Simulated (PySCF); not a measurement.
**Frequency calculation, with input and output: TaH2O3**

- system: TaH2O3, multiplicity 2
- method: UKS-based PBE0, Ta def2-TZVP with ECP60, O def2-TZVP, H def2-TZVP; non-relativistic Hamiltonian with a scalar-relativistic core potential; density fitting (PySCF 2.14.0)

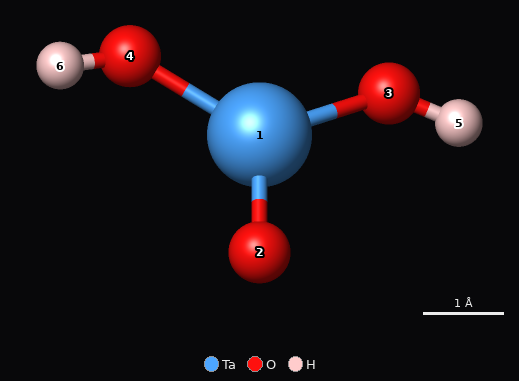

**Figure 1.** The input geometry (ball-and-stick view, seen at a tilt; atoms are numbered from 1 in the order of the input). Sticks mark near contacts. Bond lengths as drawn: H–O 0.96 Å and O–Ta 1.72 to 1.91 Å.

### Input file
```python
from pyscf import gto, scf, dft
mol = gto.M(atom='''
Ta     0.005798    -0.000933     0.000000
O      1.705751    -0.274609     0.000000
O     -0.592414     1.813397     0.000000
O     -1.131609    -1.535846     0.000000
H     -0.166092     2.670183     0.000000
H     -0.995727    -2.483141     0.000000''',
    basis={'Ta': 'def2-TZVP', 'O': 'def2-TZVP', 'H': 'def2-TZVP'},
    ecp={'Ta': 'def2-TZVP'},
    charge=0, spin=1)
mf = dft.UKS(mol, xc='PBE0')
mf.grids.atom_grid = (75, 302)
aux = {'Ta': 'def2-universal-JKFIT', 'O': 'def2-universal-JKFIT', 'H': 'def2-universal-JKFIT'}
mf = mf.density_fit(auxbasis=aux)
mf.conv_tol = 1e-09
mf.diis_space = 10
mf.max_cycle = 60
mf.verbose = 4
mf.kernel()
```

The script is an equivalent of the set-up of the self-consistent field. The run itself was carried out by a driver, which started from the orbitals of the step before it where there was one and computed the further properties.

Machine: 4 threads of Intel Xeon (Granite Rapids), 32 GiB of memory available, shared host.

Run as:
```bash
OMP_NUM_THREADS=4 python axn.py task.json out
```

### What the program printed
```
init E= -283.893617744391
  alpha nocc = 20  HOMO = -0.227224260971425  LUMO = -0.0291698487860899
  beta  nocc = 19  HOMO = -0.336994926546247  LUMO = -0.0888650947175407
  HOMO = -0.227224260971  LUMO = -0.0888650947175  gap/eV = 3.76494
cycle= 1 E= -283.893617744385  delta_E= 5.97e-12  |g|= 4.16e-06  |ddm|= 2.62e-06
  alpha nocc = 20  HOMO = -0.22722413129868  LUMO = -0.0291695292866017
  beta  nocc = 19  HOMO = -0.336996887984296  LUMO = -0.0888649633534193
  HOMO = -0.227224131299  LUMO = -0.0888649633534  gap/eV = 3.76494
Extra cycle  E= -283.893617744341  delta_E= 4.42e-11  |g|= 1.16e-05  |ddm|= 6.97e-06
converged SCF energy = -283.893617744341  <S^2> = 0.75587058  2S+1 = 2.005862
```

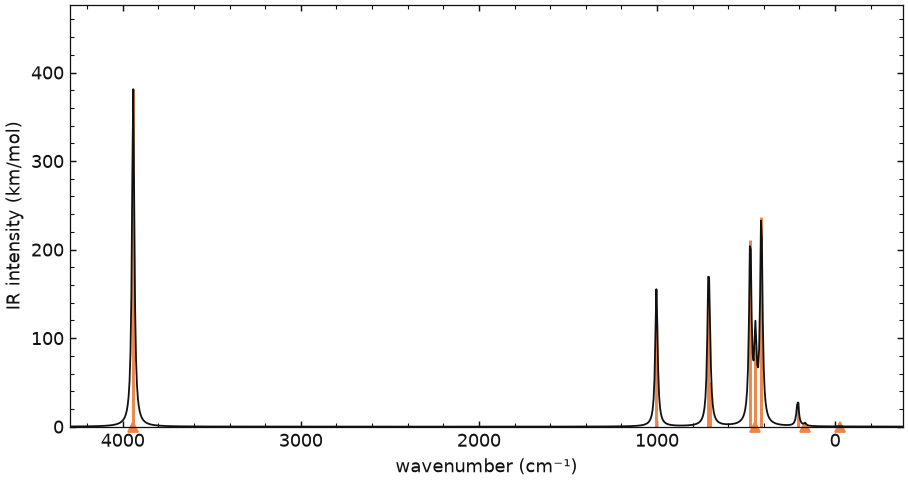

**Figure 2.** Harmonic infrared spectrum, unscaled: sticks (degenerate modes added up, dark ones marked on the axis) with a Lorentzian envelope of 16 cm⁻¹ full width, scaled to the tallest stick; imaginary modes are drawn at negative wavenumbers. 12 modes from 29i to 3945 cm⁻¹, 1 imaginary beyond 8i (29i cm⁻¹): not a clean minimum; so soft a mode can be a shallow saddle, an incomplete relaxation or noise of the force constants. The strongest line is at 3941 cm⁻¹ (381 km/mol). All modes, in cm⁻¹ (km/mol): 29i (0.3), 169 (2.8), 210 (28), 414 (236), 447 (91), 450 (0.0), 476 (211), 704 (50), 711 (151), 1003 (155), 3941 (381), 3945 (0.1).

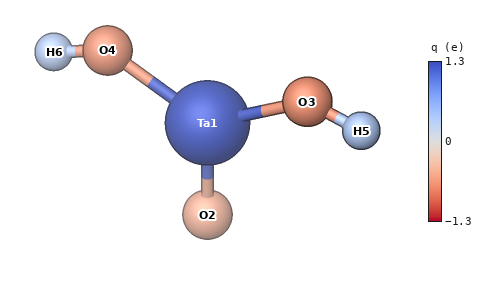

**Figure 3.** Mulliken charges, as the colour of each atom (ball-and-stick view, seen at a tilt; atoms are numbered from 1 in the order of the input; Mulliken charges depend strongly on the basis). By element: Ta +1.21, O −0.68 to −0.55 and H +0.35 e.

### Results in brief

- outcome: converged
- total energy: −283.893618 hartree
- ⟨S²⟩: 0.756
- zero-point energy: 0.028410 hartree
- dipole moment: 1.66 D
- wavenumbers, lowest and highest: 29i and 3945 cm⁻¹
- wall time: 1.9 min (CPU time 6.8 min)
- peak memory: 1.9 GiB
